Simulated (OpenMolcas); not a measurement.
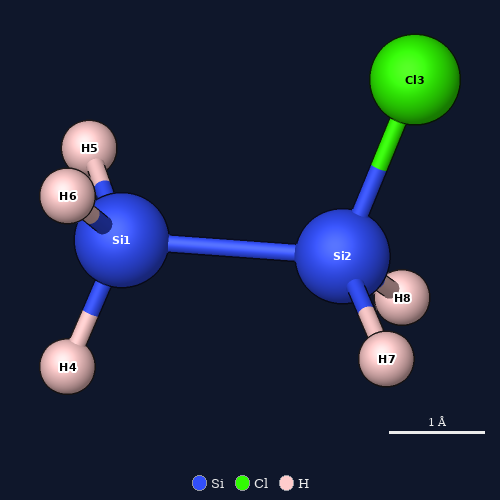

The input geometry (ball-and-stick view, seen on its broad side; atoms are numbered from 1 in the order of the input). Bond lengths as drawn: Cl–Si 2.06 Å, H–Si 1.48 to 1.71 Å and Si–Si 2.34 Å.

**Si2H5Cl: single-point calculation (part 1 of 3)**

System: Si2H5Cl.
Method: CASPT2/cc-pVDZ (OpenMolcas 26.06).

A bond length was changed on purpose from its optimised value.

## Input file
```
>>> EXPORT MOLCAS_PRINT=2
&GATEWAY
BasLib = $CurrDir
Coord = geom.xyz
Basis = cc-pVDZ
Group = NoSym
&SEWARD
&RASSCF
FileOrb = $CurrDir/step2.RasOrb
Spin = 1
Nactel = 4 0 0
Inactive = 23
Ras2 = 4
OrbListing = NoCore
&CASPT2
IPEA = 0.25
Imaginary = 0.1
Frozen = 15
```

## File geom.xyz
```
8

Si    -0.614201     0.984421    -0.565162
Si     0.665699    -0.836179     0.151038
Cl     2.523899    -0.150279     0.733138
H     -1.960701     0.512721    -0.987862
H      0.057999     1.643321    -1.714862
H     -0.762201     1.958321     0.547238
H     -0.041800    -1.622800     1.491400
H      0.869499    -1.828279    -0.934762
```

Command:
```bash
export MOLCAS_MEM=1860
pymolcas step3.input > step3.log
```

## Output
```
--- Start Module: gateway ---

                                              &GATEWAY

                       available to each process: 1.9 GB of memory, 1 thread

 Basis Set     1 Label: SI.CC-PVDZ
 Basis set is read from library:.
 basistype.tbl is not found

 Basis Set     2 Label: CL.CC-PVDZ
 Basis set is read from library:.
 basistype.tbl is not found

 Basis Set     3 Label: H.CC-PVDZ
 Basis set is read from library:.
 basistype.tbl is not found

++    Symmetry information:
      ---------------------

                    Character Table for C1

                             E
                    a        1  x, y, xy, Rz, z, xz, Ry, yz, Rx, I
--

++    Basis set information:
      ----------------------

      Basis set label: SI.CC-PVDZ.........

      Electronic valence basis set:
      ------------------
      Associated Effective Charge  14.000000 au
      Associated Actual Charge     14.000000 au
      Nuclear Model: Point charge

      Shell  nPrim  nBasis  Cartesian Spherical Contaminant
         s      12       4        X
         p       8       3        X
         d       1       1                 X

      Basis set label: CL.CC-PVDZ.........

      Electronic valence basis set:
      ------------------
      Associated Effective Charge  17.000000 au
      Associated Actual Charge     17.000000 au
      Nuclear Model: Point charge

      Shell  nPrim  nBasis  Cartesian Spherical Contaminant
         s      12       4        X
         p       8       3        X
         d       1       1                 X

      Basis set label: H.CC-PVDZ.........

      Electronic valence basis set:
      ------------------
      Associated Effective Charge   1.000000 au
      Associated Actual Charge      1.000000 au
      Nuclear Model: Point charge

      Shell  nPrim  nBasis  Cartesian Spherical Contaminant
         s       4       2        X
         p       1       1        X
--

++    Molecular structure info:
      -------------------------

                    ************************************************
                    **** Cartesian Coordinates / bohr, angstrom ****
                    ************************************************

     Center  Label                x              y              z                     x              y              z
        1      SI1             -1.160672       1.860286      -1.068001             -0.614201       0.984421      -0.565162
        2      SI2              1.257989      -1.580149       0.285420              0.665699      -0.836179       0.151038
        3      CL3              4.769478      -0.283986       1.385430              2.523899      -0.150279       0.733138
        4      H4              -3.705188       0.968902      -1.866789             -1.960701       0.512721      -0.987862
        5      H5               0.109602       3.105427      -3.240620              0.057999       1.643321      -1.714862
        6      H6              -1.440351       3.700690       1.034130             -0.762201       1.958321       0.547238
        7      H7              -0.078991      -3.066648       2.818338             -0.041800      -1.622800       1.491400
        8      H8               1.643115      -3.454947      -1.766444              0.869499      -1.828279      -0.934762

                    ***************************************
                    *    InterNuclear Distances / bohr    *
                    ***************************************

               1 SI1           2 SI2           3 CL3           4 H4            5 H5            6 H6
    1 SI1      0.000000
    2 SI2      4.417948        0.000000
    3 CL3      6.766380        3.901361        0.000000
    4 H4       2.811972        5.980200        9.163330        0.000000
    5 H5       2.807889        5.975481        7.389377        4.583096        0.000000
    6 H6       2.807893        5.977363        7.386680        4.583392        4.585867        0.000000
    7 H7       6.367758        3.226896        5.770968        7.168359        8.651071        7.129766
    8 H8       6.049855        2.805946        5.455589        6.941531        6.896619        8.279741

               7 H7            8 H8
    7 H7       0.000000
    8 H8       4.912906        0.000000

                    *******************************************
                    *    InterNuclear Distances / angstrom    *
                    *******************************************

               1 SI1           2 SI2           3 CL3           4 H4            5 H5            6 H6
    1 SI1      0.000000
    2 SI2      2.337877        0.000000
    3 CL3      3.580614        2.064511        0.000000
    4 H4       1.488032        3.164585        4.849025        0.000000
    5 H5       1.485871        3.162088        3.910290        2.425270        0.000000
    6 H6       1.485873        3.163084        3.908862        2.425426        2.426736        0.000000
    7 H7       3.369672        1.707600        3.053865        3.793332        4.577950        3.772910
    8 H8       3.201445        1.484843        2.886973        3.673300        3.649534        4.381450

               7 H7            8 H8
    7 H7       0.000000
    8 H8       2.599798        0.000000

                    **************************************
                    *    Valence Bond Angles / degree    *
                    **************************************
                          Atom centers                 Phi
                      4 H4       1 SI1      5 H5       109.28
                      4 H4       1 SI1      6 H6       109.29
                      5 H5       1 SI1      6 H6       109.49
--

            Nuclear Potential Energy            190.54238707 au

--- Stop Module: gateway /rc=_RC_ALL_IS_WELL_ ---

--- Start Module: seward ---

                                              &SEWARD

                       available to each process: 1.9 GB of memory, 1 thread

               SEWARD will generate:
                  Multipole Moment integrals up to order  2
                  Kinetic Energy integrals
                  Nuclear Attraction integrals (point charge)
                  One-Electron Hamiltonian integrals
                  Velocity integrals
                  Orbital angular momentum around (  1.7299  -0.0087   0.2450 )
                  Velocity quadrupole around (  1.7299  -0.0087   0.2450 )
                  Two-Electron Repulsion integrals

                   Integrals are discarded if absolute value <: 1.00E-14
                   Integral cutoff threshold is set to       <: 1.00E-16

            Nuclear Potential Energy            190.54238707 au

      Basis set specifications :
      Symmetry species         a
      Basis functions           79

--- Stop Module: seward /rc=_RC_ALL_IS_WELL_ ---
--- Module seward spent 3 seconds ---

--- Start Module: rasscf ---

                                              &RASSCF

                       available to each process: 1.9 GB of memory, 1 thread

      Header of the ONEINT file:
      --------------------------

      OrdInt status: non-squared

      Cartesian coordinates in angstrom:
      -----------------------------------------------------
      No.  Label        X            Y            Z
      -----------------------------------------------------
       1   SI1       -0.61420100   0.98442100  -0.56516200
       2   SI2        0.66569900  -0.83617900   0.15103800
       3   CL3        2.52389900  -0.15027900   0.73313800
       4   H4        -1.96070100   0.51272100  -0.98786200
       5   H5         0.05799900   1.64332100  -1.71486200
       6   H6        -0.76220100   1.95832100   0.54723800
       7   H7        -0.04180000  -1.62280000   1.49140000
       8   H8         0.86949900  -1.82827900  -0.93476200
      -----------------------------------------------------
      Nuclear repulsion energy =  190.54238707

++    Wave function specifications:
      -----------------------------

      Number of closed shell electrons          46
      Number of electrons in active shells       4
      Max number of holes in RAS1 space          0
      Max nr of electrons in RAS3 space          0
      Number of inactive orbitals               23
      Number of active orbitals                  4
      Number of secondary orbitals              52
      Spin quantum number                      0.0
      State symmetry                             1
--

++    Orbital specifications:
      -----------------------

      Symmetry species                           1
                                                 a
      Frozen orbitals                            0
      Inactive orbitals                         23
      Active orbitals                            4
      RAS1 orbitals                              0
      RAS2 orbitals                              4
      RAS3 orbitals                              0
      Secondary orbitals                        52
      Deleted orbitals                           0
      Number of basis functions                 79
--

++    CI expansion specifications:
      ----------------------------

      Number of CSFs                            20
      Number of spin combinations               21
      Number of determinants                    36
      Number of root(s) required                 1
      Root chosen for geometry opt.              1
      CI root used                               1

      highest root included in the CI            1
      max. size of the explicit Hamiltonian     20
--

++    Optimization specifications:
      ----------------------------

      RASSCF algorithm: Conventional
      Maximum number of macro iterations       200
      Maximum number of SX iterations          100
      Threshold for RASSCF energy            1.000E-08
      Threshold for max MO rotation          1.000E-01
      Threshold for max BLB element          1.000E-04
      Level shift parameter                  5.000E-01
      Make Quasi-Newton update
--

      The MO-coefficients are taken from the file:
      step2.RasOrb
      Title: RASSCF average (pseudo-natural) orbitals

      Total molecular charge    0.00

      ************************************************************************************************************************
      *                                            Wave function control section                                             *
      ************************************************************************************************************************

                                         RASSCF iterations: Energy and convergence statistics
                                         ----------------------------------------------------

          iter iter root      energy       change     param      element    value   shift minimum  type update hh:mm:ss
 Nr of preliminary CI iterations:   1
      Total energies have been shifted. Add                -1000.00 au
        1   1    4    1   -40.33036807    0.00E+00   2.61E-05   25  31 1 -3.11E-06   0.00   0.00    SX    NO    0:00:00
        2   1    3    1   -40.33036807   -2.27E-10   1.51E-05   25  31 1 -1.36E-06   0.00   0.00    SX    NO    0:00:00
        3   1    3    1   -40.33036807   -8.16E-11  -1.15E-05   25  31 1 -7.08E-07   0.00   0.00    SX    NO    0:00:00
        4   1    3    1   -40.33036807   -3.80E-11  -9.05E-06   25  31 1 -3.90E-07   0.00   0.00    SX    NO    0:00:00
      Convergence after  4 iterations
        5   1    3    1   -40.33036807   -2.14E-11  -9.05E-06   25  31 1 -2.41E-07   0.00   0.00    SX    NO    0:00:00

      ************************************************************************************************************************
                                                      Wave function printout:
                       occupation of active orbitals, and spin coupling of open shells (u,d: Spin up or down)
      ************************************************************************************************************************

      Note: transformation to natural orbitals
      has been made, which may change the order of the CSFs.

      printout of CI-coefficients larger than  0.05 for root  1
      energy=   -1040.330368
      conf/sym  1111     Coeff  Weight
             1  2200  -0.98772 0.97559
             6  2020   0.07305 0.00534
            14  0202   0.12489 0.01560

      Natural orbitals and occupation numbers for root  1
      sym 1:   1.966139   1.984794   0.014504   0.034563

      ************************************************************************************************************************
      *                                                    Final results                                                     *
      ************************************************************************************************************************

++    Final optimization conditions:
      ------------------------------

      Average CI energy                           -1040.33036807
      RASSCF energy for state  1                  -1040.33036807
      Super-CI energy                                -0.00000000
      RASSCF energy change                           -0.00000000
      Max change in MO coefficients               2.178E-05
      Max non-diagonal density matrix element    -9.050E-06
      Maximum BLB matrix element                 -2.409E-07
      (orbital pair  25,  31 in symmetry   1)
      Norm of electronic gradient            8.889E-07
--

      Final state energy(ies):
      ------------------------

::    RASSCF root number  1 Total energy:  -1040.33036807

++    Molecular orbitals:
      -------------------

      Pseudonatural active orbitals and approximate occupation numbers

      Molecular orbitals for symmetry species 1: a

      Orbital                 1         2         3         4         5         6         7         8         9        10
      Energy          -104.8240  -68.8344  -68.7880  -10.5530   -8.0200   -8.0174   -8.0174   -6.1790   -6.1400   -4.2860
      Occ. No.           2.0000    2.0000    2.0000    2.0000    2.0000    2.0000    2.0000    2.0000    2.0000    2.0000
```

The OpenMolcas run behind this (8 atoms in its input) needed 7.8 s (wall time) on one thread of Intel Xeon Platinum 8259CL (Skylake/Cascade Lake). The host was shared with other jobs.
